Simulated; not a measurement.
**Molecular dynamics of SnH$_{4}$O$_{2}$ (part 1 of 4)**

The run: molecular dynamics of SnH$_{4}$O$_{2}$. Method and program: RKS PBE-D4/def2-SVP.

It belongs to a series of runs on one base structure; here: dynamics from the highest image of the converged band. Figures and captions count atoms from 1; the log counts them from 0 in places.

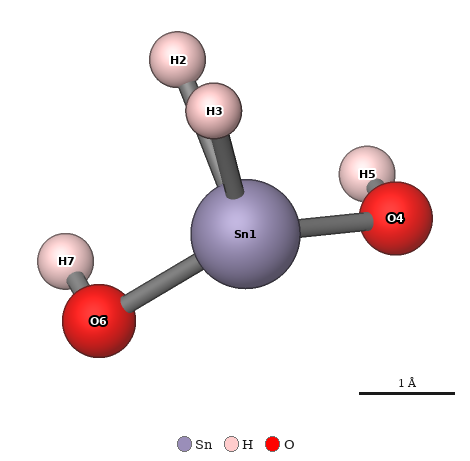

*The starting structure (ball-and-stick view, seen at a tilt; atoms are numbered from 1 in the order of the input). Sticks mark near contacts.*

Bond lengths as drawn: H–O 0.98 Å, H–Sn 1.73 to 2.00 Å and O–Sn 2.02 to 2.03 Å.

## Input
```yaml
crystal:
  periodic: [false, false, false]
  atoms:
    - { symbol: Sn, position_ang: [0.318332, -0.106896, -0.584523] }
    - { symbol: H, position_ang: [0.454239, 0.022837, 1.401849] }
    - { symbol: H, position_ang: [1.687245, 0.033535, 0.458225] }
    - { symbol: O, position_ang: [-0.891493, 1.49727, -0.827618] }
    - { symbol: H, position_ang: [-1.559573, 1.480277, -0.11328] }
    - { symbol: O, position_ang: [-0.782614, -1.807626, -0.539079] }
    - { symbol: H, position_ang: [-1.272836, -1.815794, 0.306927] }
basis:
  gaussian: { orbitals: def2-SVP }
hamiltonian:
  xc: pbe
  dispersion: d4
md:
  timestep: 0.5
  n_steps: 200
  ensemble: nve
  temperature: 300.0
  initial_velocities: maxwell_boltzmann
  seed: 10011
```

Hardware: 1 thread of Arm Neoverse V2, 24 GiB of memory available, shared host.

Launch command:
```bash
dft run input.yaml --threads 1 --pin off --max-ram 2048MiB --backend cpu --events-out ev --progress --plain --runs-dir out
```

## The program's output
```
Engine: dft, aarch64-unknown-linux-gnu
Functional definition: PBE
  parameter kappa = 0.804
  parameter beta = 0.06672455060314922
  exchange = pbe_x(kappa = kappa, mu = beta*pi^2/3)
  correlation = pbe_c(beta = beta)
809 factors; their error is unknown
mean field evaluation 1: about -9968.7023 eV, gradient 7.9e1 eV
mean field evaluation 2: about -9817.2938 eV, gradient 2.3e2 eV
mean field evaluation 4: about -9973.4813 eV, gradient 3.7e1 eV
mean field evaluation 8: about -9980.4257 eV, gradient 2.3e-1 eV
mean field evaluation 16: about -9980.4087 eV, gradient 1.2e-3 eV
mean field -9980.40868924 eV, -366.7732543656 hartree, gradient 3.5e-5 eV, S^2 0.000000; 0 other end points of the search recorded, 0 dependent functions left out
the calculation of the forces begins
reference -9980.40872574 eV, -366.7732557068 hartree; 21, 21 occupied and 53, 53 virtual orbitals, 809 factors
md step     0: t =     0.00 fs  T =   300.0 K  F+E_penalty+E_count = -9980.51717433 eV  E_kin = 0.193890 eV  conserved = -9980.32328433 eV  (28 SCF iters)
these checks for a lower state are left out or cut short: starts, cluster_reference, orbital_swaps, neighbouring_geometries, increment
809 factors; their error is unknown
mean field -9980.40823566 eV, -366.7732376967 hartree, gradient 2.0e-5 eV, S^2 0.000000; 0 other end points of the search recorded, 0 dependent functions left out
the calculation of the forces begins
reference -9980.40827216 eV, -366.7732390384 hartree; 21, 21 occupied and 53, 53 virtual orbitals, 809 factors
md step     1: t =     0.50 fs  T =   298.9 K  F+E_penalty+E_count = -9980.51647223 eV  E_kin = 0.193191 eV  conserved = -9980.32328127 eV  (30 SCF iters, 3 dispersion substeps)
[... from here on the SCF iterations and repeated set-up lines of each step are left out, up to the last step ...]
md step     2: t =     1.00 fs  T =   295.8 K  F+E_penalty+E_count = -9980.51443527 eV  E_kin = 0.191167 eV  conserved = -9980.32326866 eV  (30 SCF iters, 3 dispersion substeps)
md step     3: t =     1.50 fs  T =   290.9 K  F+E_penalty+E_count = -9980.51127164 eV  E_kin = 0.188026 eV  conserved = -9980.32324593 eV  (30 SCF iters, 3 dispersion substeps)
md step     4: t =     2.00 fs  T =   284.9 K  F+E_penalty+E_count = -9980.50734769 eV  E_kin = 0.184134 eV  conserved = -9980.32321387 eV  (31 SCF iters, 3 dispersion substeps)
md step     5: t =     2.50 fs  T =   278.5 K  F+E_penalty+E_count = -9980.50317360 eV  E_kin = 0.180000 eV  conserved = -9980.32317397 eV  (31 SCF iters, 3 dispersion substeps)
md step     6: t =     3.00 fs  T =   272.7 K  F+E_penalty+E_count = -9980.49937967 eV  E_kin = 0.176252 eV  conserved = -9980.32312733 eV  (31 SCF iters, 3 dispersion substeps)
md step     7: t =     3.50 fs  T =   268.6 K  F+E_penalty+E_count = -9980.49669860 eV  E_kin = 0.173625 eV  conserved = -9980.32307378 eV  (31 SCF iters, 3 dispersion substeps)
md step     8: t =     4.00 fs  T =   267.6 K  F+E_penalty+E_count = -9980.49596869 eV  E_kin = 0.172958 eV  conserved = -9980.32301115 eV  (31 SCF iters, 3 dispersion substeps)
md step     9: t =     4.50 fs  T =   271.1 K  F+E_penalty+E_count = -9980.49816899 eV  E_kin = 0.175234 eV  conserved = -9980.32293511 eV  (31 SCF iters, 3 dispersion substeps)
md step    10: t =     5.00 fs  T =   281.1 K  F+E_penalty+E_count = -9980.50449022 eV  E_kin = 0.181651 eV  conserved = -9980.32283901 eV  (31 SCF iters, 3 dispersion substeps)
md step    11: t =     5.50 fs  T =   299.7 K  F+E_penalty+E_count = -9980.51644055 eV  E_kin = 0.193726 eV  conserved = -9980.32271443 eV  (31 SCF iters, 3 dispersion substeps)
md step    12: t =     6.00 fs  T =   330.2 K  F+E_penalty+E_count = -9980.53598081 eV  E_kin = 0.213429 eV  conserved = -9980.32255137 eV  (31 SCF iters, 3 dispersion substeps)
md step    13: t =     6.50 fs  T =   376.5 K  F+E_penalty+E_count = -9980.56568632 eV  E_kin = 0.243348 eV  conserved = -9980.32233838 eV  (31 SCF iters, 3 dispersion substeps)
md step    14: t =     7.00 fs  T =   443.9 K  F+E_penalty+E_count = -9980.60893379 eV  E_kin = 0.286870 eV  conserved = -9980.32206344 eV  (31 SCF iters, 3 dispersion substeps)
md step    15: t =     7.50 fs  T =   539.0 K  F+E_penalty+E_count = -9980.67010310 eV  E_kin = 0.348385 eV  conserved = -9980.32171813 eV  (31 SCF iters, 3 dispersion substeps)
md step    16: t =     8.00 fs  T =   670.6 K  F+E_penalty+E_count = -9980.75473691 eV  E_kin = 0.433425 eV  conserved = -9980.32131164 eV  (30 SCF iters, 3 dispersion substeps)
md step    17: t =     8.50 fs  T =   848.7 K  F+E_penalty+E_count = -9980.86945145 eV  E_kin = 0.548540 eV  conserved = -9980.32091133 eV  (30 SCF iters, 3 dispersion substeps)
md step    18: t =     9.00 fs  T =  1083.5 K  F+E_penalty+E_count = -9981.02098650 eV  E_kin = 0.700245 eV  conserved = -9980.32074198 eV  (29 SCF iters, 3 dispersion substeps)
md step    19: t =     9.50 fs  T =  1379.3 K  F+E_penalty+E_count = -9981.21281877 eV  E_kin = 0.891439 eV  conserved = -9980.32138025 eV  (29 SCF iters, 3 dispersion substeps)
md step    20: t =    10.00 fs  T =  1722.4 K  F+E_penalty+E_count = -9981.43708695 eV  E_kin = 1.113187 eV  conserved = -9980.32389972 eV  (28 SCF iters, 3 dispersion substeps)
md step    21: t =    10.50 fs  T =  2061.3 K  F+E_penalty+E_count = -9981.66202527 eV  E_kin = 1.332224 eV  conserved = -9980.32980157 eV  (27 SCF iters, 3 dispersion substeps)
md step    22: t =    11.00 fs  T =  2279.2 K  F+E_penalty+E_count = -9981.81192810 eV  E_kin = 1.473077 eV  conserved = -9980.33885119 eV  (27 SCF iters, 3 dispersion substeps)
md step    23: t =    11.50 fs  T =  2229.6 K  F+E_penalty+E_count = -9981.78365377 eV  E_kin = 1.440988 eV  conserved = -9980.34266600 eV  (26 SCF iters, 3 dispersion substeps)
md step    24: t =    12.00 fs  T =  1945.2 K  F+E_penalty+E_count = -9981.58192324 eV  E_kin = 1.257152 eV  conserved = -9980.32477123 eV  (27 SCF iters, 3 dispersion substeps)
md step    25: t =    12.50 fs  T =  1855.2 K  F+E_penalty+E_count = -9981.50352118 eV  E_kin = 1.199027 eV  conserved = -9980.30449417 eV  (26 SCF iters, 3 dispersion substeps)
md step    26: t =    13.00 fs  T =  2306.6 K  F+E_penalty+E_count = -9981.81499991 eV  E_kin = 1.490750 eV  conserved = -9980.32425014 eV  (27 SCF iters, 3 dispersion substeps)
md step    27: t =    13.50 fs  T =  2954.4 K  F+E_penalty+E_count = -9982.25351675 eV  E_kin = 1.909417 eV  conserved = -9980.34409995 eV  (26 SCF iters, 3 dispersion substeps)
md step    28: t =    14.00 fs  T =  3333.0 K  F+E_penalty+E_count = -9982.49604254 eV  E_kin = 2.154096 eV  conserved = -9980.34194688 eV  (27 SCF iters, 3 dispersion substeps)
md step    29: t =    14.50 fs  T =  3384.5 K  F+E_penalty+E_count = -9982.52066012 eV  E_kin = 2.187385 eV  conserved = -9980.33327500 eV  (28 SCF iters, 3 dispersion substeps)
md step    30: t =    15.00 fs  T =  3256.4 K  F+E_penalty+E_count = -9982.43180776 eV  E_kin = 2.104638 eV  conserved = -9980.32716987 eV  (28 SCF iters, 3 dispersion substeps)
md step    31: t =    15.50 fs  T =  3066.1 K  F+E_penalty+E_count = -9982.30521796 eV  E_kin = 1.981632 eV  conserved = -9980.32358554 eV  (28 SCF iters, 3 dispersion substeps)
md step    32: t =    16.00 fs  T =  2895.6 K  F+E_penalty+E_count = -9982.19313202 eV  E_kin = 1.871422 eV  conserved = -9980.32171050 eV  (29 SCF iters, 3 dispersion substeps)
md step    33: t =    16.50 fs  T =  2797.9 K  F+E_penalty+E_count = -9982.12905943 eV  E_kin = 1.808268 eV  conserved = -9980.32079175 eV  (29 SCF iters, 3 dispersion substeps)
md step    34: t =    17.00 fs  T =  2797.1 K  F+E_penalty+E_count = -9982.12807832 eV  E_kin = 1.807744 eV  conserved = -9980.32033415 eV  (28 SCF iters, 3 dispersion substeps)
md step    35: t =    17.50 fs  T =  2904.3 K  F+E_penalty+E_count = -9982.19733782 eV  E_kin = 1.877072 eV  conserved = -9980.32026587 eV  (28 SCF iters, 3 dispersion substeps)
md step    36: t =    18.00 fs  T =  3120.2 K  F+E_penalty+E_count = -9982.33748025 eV  E_kin = 2.016602 eV  conserved = -9980.32087874 eV  (27 SCF iters, 3 dispersion substeps)
md step    37: t =    18.50 fs  T =  3427.9 K  F+E_penalty+E_count = -9982.53833807 eV  E_kin = 2.215436 eV  conserved = -9980.32290223 eV  (26 SCF iters, 3 dispersion substeps)
md step    38: t =    19.00 fs  T =  3774.4 K  F+E_penalty+E_count = -9982.76723457 eV  E_kin = 2.439427 eV  conserved = -9980.32780781 eV  (26 SCF iters, 3 dispersion substeps)
md step    39: t =    19.50 fs  T =  4031.6 K  F+E_penalty+E_count = -9982.94176129 eV  E_kin = 2.605615 eV  conserved = -9980.33614633 eV  (27 SCF iters, 3 dispersion substeps)
md step    40: t =    20.00 fs  T =  4062.8 K  F+E_penalty+E_count = -9982.97215465 eV  E_kin = 2.625758 eV  conserved = -9980.34639677 eV  (26 SCF iters, 3 dispersion substeps)
md step    41: t =    20.50 fs  T =  3709.7 K  F+E_penalty+E_count = -9982.74039273 eV  E_kin = 2.397594 eV  conserved = -9980.34279899 eV  (25 SCF iters, 3 dispersion substeps)
md step    42: t =    21.00 fs  T =  3189.3 K  F+E_penalty+E_count = -9982.37262601 eV  E_kin = 2.061246 eV  conserved = -9980.31138017 eV  (25 SCF iters, 3 dispersion substeps)
md step    43: t =    21.50 fs  T =  3127.2 K  F+E_penalty+E_count = -9982.32598447 eV  E_kin = 2.021092 eV  conserved = -9980.30489273 eV  (27 SCF iters, 3 dispersion substeps)
md step    44: t =    22.00 fs  T =  3628.0 K  F+E_penalty+E_count = -9982.68256170 eV  E_kin = 2.344759 eV  conserved = -9980.33780263 eV  (26 SCF iters, 3 dispersion substeps)
md step    45: t =    22.50 fs  T =  4083.9 K  F+E_penalty+E_count = -9982.98711412 eV  E_kin = 2.639408 eV  conserved = -9980.34770606 eV  (25 SCF iters, 3 dispersion substeps)
md step    46: t =    23.00 fs  T =  4155.5 K  F+E_penalty+E_count = -9983.02442315 eV  E_kin = 2.685706 eV  conserved = -9980.33871669 eV  (25 SCF iters, 3 dispersion substeps)
md step    47: t =    23.50 fs  T =  3953.1 K  F+E_penalty+E_count = -9982.88455672 eV  E_kin = 2.554893 eV  conserved = -9980.32966340 eV  (27 SCF iters, 3 dispersion substeps)
md step    48: t =    24.00 fs  T =  3634.6 K  F+E_penalty+E_count = -9982.67283865 eV  E_kin = 2.349024 eV  conserved = -9980.32381433 eV  (27 SCF iters, 3 dispersion substeps)
md step    49: t =    24.50 fs  T =  3338.9 K  F+E_penalty+E_count = -9982.47902152 eV  E_kin = 2.157901 eV  conserved = -9980.32112091 eV  (28 SCF iters, 3 dispersion substeps)
md step    50: t =    25.00 fs  T =  3136.9 K  F+E_penalty+E_count = -9982.34740471 eV  E_kin = 2.027399 eV  conserved = -9980.32000606 eV  (28 SCF iters, 3 dispersion substeps)
md step    51: t =    25.50 fs  T =  3058.3 K  F+E_penalty+E_count = -9982.29626863 eV  E_kin = 1.976604 eV  conserved = -9980.31966475 eV  (29 SCF iters, 3 dispersion substeps)
md step    52: t =    26.00 fs  T =  3112.3 K  F+E_penalty+E_count = -9982.33132037 eV  E_kin = 2.011480 eV  conserved = -9980.31984047 eV  (29 SCF iters, 3 dispersion substeps)
md step    53: t =    26.50 fs  T =  3293.8 K  F+E_penalty+E_count = -9982.44949497 eV  E_kin = 2.128757 eV  conserved = -9980.32073842 eV  (28 SCF iters, 3 dispersion substeps)
md step    54: t =    27.00 fs  T =  3578.5 K  F+E_penalty+E_count = -9982.63591281 eV  E_kin = 2.312817 eV  conserved = -9980.32309627 eV  (26 SCF iters, 3 dispersion substeps)
md step    55: t =    27.50 fs  T =  3905.6 K  F+E_penalty+E_count = -9982.85254079 eV  E_kin = 2.524188 eV  conserved = -9980.32835327 eV  (26 SCF iters, 3 dispersion substeps)
md step    56: t =    28.00 fs  T =  4145.1 K  F+E_penalty+E_count = -9983.01640844 eV  E_kin = 2.678957 eV  conserved = -9980.33745159 eV  (26 SCF iters, 3 dispersion substeps)
md step    57: t =    28.50 fs  T =  4132.1 K  F+E_penalty+E_count = -9983.01820063 eV  E_kin = 2.670593 eV  conserved = -9980.34760796 eV  (27 SCF iters, 3 dispersion substeps)
md step    58: t =    29.00 fs  T =  3722.8 K  F+E_penalty+E_count = -9982.74782087 eV  E_kin = 2.406016 eV  conserved = -9980.34180446 eV  (27 SCF iters, 3 dispersion substeps)
md step    59: t =    29.50 fs  T =  3184.8 K  F+E_penalty+E_count = -9982.36671758 eV  E_kin = 2.058321 eV  conserved = -9980.30839700 eV  (26 SCF iters, 3 dispersion substeps)
md step    60: t =    30.00 fs  T =  3163.1 K  F+E_penalty+E_count = -9982.35110282 eV  E_kin = 2.044312 eV  conserved = -9980.30679122 eV  (26 SCF iters, 3 dispersion substeps)
md step    61: t =    30.50 fs  T =  3683.6 K  F+E_penalty+E_count = -9982.72129474 eV  E_kin = 2.380712 eV  conserved = -9980.34058300 eV  (27 SCF iters, 3 dispersion substeps)
md step    62: t =    31.00 fs  T =  4105.8 K  F+E_penalty+E_count = -9983.00149774 eV  E_kin = 2.653587 eV  conserved = -9980.34791094 eV  (27 SCF iters, 3 dispersion substeps)
md step    63: t =    31.50 fs  T =  4132.2 K  F+E_penalty+E_count = -9983.00866311 eV  E_kin = 2.670619 eV  conserved = -9980.33804416 eV  (28 SCF iters, 3 dispersion substeps)
md step    64: t =    32.00 fs  T =  3892.8 K  F+E_penalty+E_count = -9982.84462913 eV  E_kin = 2.515915 eV  conserved = -9980.32871400 eV  (27 SCF iters, 3 dispersion substeps)
md step    65: t =    32.50 fs  T =  3561.8 K  F+E_penalty+E_count = -9982.62522265 eV  E_kin = 2.301984 eV  conserved = -9980.32323846 eV  (27 SCF iters, 3 dispersion substeps)
md step    66: t =    33.00 fs  T =  3269.9 K  F+E_penalty+E_count = -9982.43410280 eV  E_kin = 2.113344 eV  conserved = -9980.32075884 eV  (28 SCF iters, 3 dispersion substeps)
md step    67: t =    33.50 fs  T =  3081.1 K  F+E_penalty+E_count = -9982.31106922 eV  E_kin = 1.991293 eV  conserved = -9980.31977651 eV  (28 SCF iters, 3 dispersion substeps)
md step    68: t =    34.00 fs  T =  3021.5 K  F+E_penalty+E_count = -9982.27234086 eV  E_kin = 1.952806 eV  conserved = -9980.31953509 eV  (29 SCF iters, 3 dispersion substeps)
md step    69: t =    34.50 fs  T =  3097.9 K  F+E_penalty+E_count = -9982.32200625 eV  E_kin = 2.002177 eV  conserved = -9980.31982945 eV  (27 SCF iters, 3 dispersion substeps)
md step    70: t =    35.00 fs  T =  3302.1 K  F+E_penalty+E_count = -9982.45505072 eV  E_kin = 2.134118 eV  conserved = -9980.32093249 eV  (27 SCF iters, 3 dispersion substeps)
md step    71: t =    35.50 fs  T =  3604.6 K  F+E_penalty+E_count = -9982.65333940 eV  E_kin = 2.329655 eV  conserved = -9980.32368411 eV  (28 SCF iters, 3 dispersion substeps)
md step    72: t =    36.00 fs  T =  3935.1 K  F+E_penalty+E_count = -9982.87289542 eV  E_kin = 2.543258 eV  conserved = -9980.32963742 eV  (26 SCF iters, 3 dispersion substeps)
md step    73: t =    36.50 fs  T =  4157.1 K  F+E_penalty+E_count = -9983.02607864 eV  E_kin = 2.686749 eV  conserved = -9980.33932977 eV  (26 SCF iters, 3 dispersion substeps)
md step    74: t =    37.00 fs  T =  4084.6 K  F+E_penalty+E_count = -9982.98830879 eV  E_kin = 2.639849 eV  conserved = -9980.34845946 eV  (26 SCF iters, 3 dispersion substeps)
md step    75: t =    37.50 fs  T =  3619.4 K  F+E_penalty+E_count = -9982.67637447 eV  E_kin = 2.339227 eV  conserved = -9980.33714729 eV  (26 SCF iters, 3 dispersion substeps)
md step    76: t =    38.00 fs  T =  3134.0 K  F+E_penalty+E_count = -9982.32853825 eV  E_kin = 2.025507 eV  conserved = -9980.30303123 eV  (26 SCF iters, 3 dispersion substeps)
md step    77: t =    38.50 fs  T =  3248.9 K  F+E_penalty+E_count = -9982.41226590 eV  E_kin = 2.099742 eV  conserved = -9980.31252431 eV  (25 SCF iters, 3 dispersion substeps)
md step    78: t =    39.00 fs  T =  3811.2 K  F+E_penalty+E_count = -9982.80752378 eV  E_kin = 2.463172 eV  conserved = -9980.34435169 eV  (26 SCF iters, 3 dispersion substeps)
md step    79: t =    39.50 fs  T =  4175.2 K  F+E_penalty+E_count = -9983.04503462 eV  E_kin = 2.698433 eV  conserved = -9980.34660125 eV  (26 SCF iters, 3 dispersion substeps)
md step    80: t =    40.00 fs  T =  4143.8 K  F+E_penalty+E_count = -9983.01403852 eV  E_kin = 2.678125 eV  conserved = -9980.33591349 eV  (27 SCF iters, 3 dispersion substeps)
md step    81: t =    40.50 fs  T =  3878.8 K  F+E_penalty+E_count = -9982.83417051 eV  E_kin = 2.506841 eV  conserved = -9980.32732933 eV  (26 SCF iters, 3 dispersion substeps)
md step    82: t =    41.00 fs  T =  3554.1 K  F+E_penalty+E_count = -9982.61962912 eV  E_kin = 2.297026 eV  conserved = -9980.32260320 eV  (26 SCF iters, 3 dispersion substeps)
md step    83: t =    41.50 fs  T =  3285.3 K  F+E_penalty+E_count = -9982.44379014 eV  E_kin = 2.123285 eV  conserved = -9980.32050518 eV  (27 SCF iters, 3 dispersion substeps)
md step    84: t =    42.00 fs  T =  3126.3 K  F+E_penalty+E_count = -9982.34027094 eV  E_kin = 2.020554 eV  conserved = -9980.31971706 eV  (27 SCF iters, 3 dispersion substeps)
md step    85: t =    42.50 fs  T =  3098.6 K  F+E_penalty+E_count = -9982.32221666 eV  E_kin = 2.002623 eV  conserved = -9980.31959387 eV  (29 SCF iters, 3 dispersion substeps)
md step    86: t =    43.00 fs  T =  3205.5 K  F+E_penalty+E_count = -9982.39174429 eV  E_kin = 2.071723 eV  conserved = -9980.32002089 eV  (28 SCF iters, 3 dispersion substeps)
md step    87: t =    43.50 fs  T =  3435.3 K  F+E_penalty+E_count = -9982.54163457 eV  E_kin = 2.220262 eV  conserved = -9980.32137233 eV  (27 SCF iters, 3 dispersion substeps)
md step    88: t =    44.00 fs  T =  3752.5 K  F+E_penalty+E_count = -9982.74984853 eV  E_kin = 2.425224 eV  conserved = -9980.32462480 eV  (26 SCF iters, 3 dispersion substeps)
md step    89: t =    44.50 fs  T =  4074.7 K  F+E_penalty+E_count = -9982.96477216 eV  E_kin = 2.633457 eV  conserved = -9980.33131468 eV  (26 SCF iters, 3 dispersion substeps)
md step    90: t =    45.00 fs  T =  4253.5 K  F+E_penalty+E_count = -9983.09075589 eV  E_kin = 2.749016 eV  conserved = -9980.34174012 eV  (26 SCF iters, 3 dispersion substeps)
md step    91: t =    45.50 fs  T =  4095.5 K  F+E_penalty+E_count = -9982.99571066 eV  E_kin = 2.646922 eV  conserved = -9980.34878911 eV  (26 SCF iters, 3 dispersion substeps)
md step    92: t =    46.00 fs  T =  3570.5 K  F+E_penalty+E_count = -9982.63831389 eV  E_kin = 2.307625 eV  conserved = -9980.33068860 eV  (26 SCF iters, 3 dispersion substeps)
md step    93: t =    46.50 fs  T =  3162.1 K  F+E_penalty+E_count = -9982.34322588 eV  E_kin = 2.043658 eV  conserved = -9980.29956757 eV  (24 SCF iters, 3 dispersion substeps)
md step    94: t =    47.00 fs  T =  3406.7 K  F+E_penalty+E_count = -9982.52206659 eV  E_kin = 2.201774 eV  conserved = -9980.32029211 eV  (25 SCF iters, 3 dispersion substeps)
md step    95: t =    47.50 fs  T =  3964.5 K  F+E_penalty+E_count = -9982.90949807 eV  E_kin = 2.562248 eV  conserved = -9980.34725019 eV  (26 SCF iters, 3 dispersion substeps)
md step    96: t =    48.00 fs  T =  4233.5 K  F+E_penalty+E_count = -9983.08088100 eV  E_kin = 2.736110 eV  conserved = -9980.34477088 eV  (25 SCF iters, 3 dispersion substeps)
md step    97: t =    48.50 fs  T =  4123.3 K  F+E_penalty+E_count = -9982.99866732 eV  E_kin = 2.664866 eV  conserved = -9980.33380177 eV  (25 SCF iters, 3 dispersion substeps)
md step    98: t =    49.00 fs  T =  3817.8 K  F+E_penalty+E_count = -9982.79353672 eV  E_kin = 2.467475 eV  conserved = -9980.32606176 eV  (26 SCF iters, 3 dispersion substeps)
md step    99: t =    49.50 fs  T =  3482.6 K  F+E_penalty+E_count = -9982.57278377 eV  E_kin = 2.250778 eV  conserved = -9980.32200564 eV  (26 SCF iters, 3 dispersion substeps)
```

The PBE-D4/def2-SVP dynamics run behind this (7 atoms in its input) needed 5 min (wall time) on one thread of Arm Neoverse V2. The machine was shared, and the program was a development build.
